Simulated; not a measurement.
# Structure of PbO

PbO (space group I4̄2m, No. 121), with a = 5.300 Å and c = 12.188 Å. This is the relaxed structure, by PBEsol.

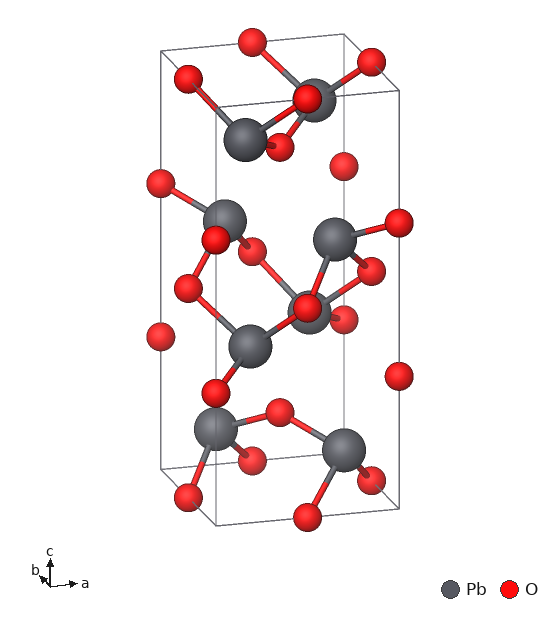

The frame is the conventional cell.

Each Pb has three O neighbours, one at 2.16 Å and two at 2.37 Å. The bonds drawn link the atoms into layers; none run from one layer to the next.

The conventional cell holds 8 formula units in 342.3 Å³, which makes a density of 8.66 g/cm³. The structure was constructed for the calculation and doesn't come from an experiment.

Cost of the run (cell relaxation, PBEsol, PbO, 8 atoms, k-mesh 6×6×6, cutoff 420 eV): 46 s of wall time on 4 threads of Intel Xeon 6975P-C (Granite Rapids), shared host.
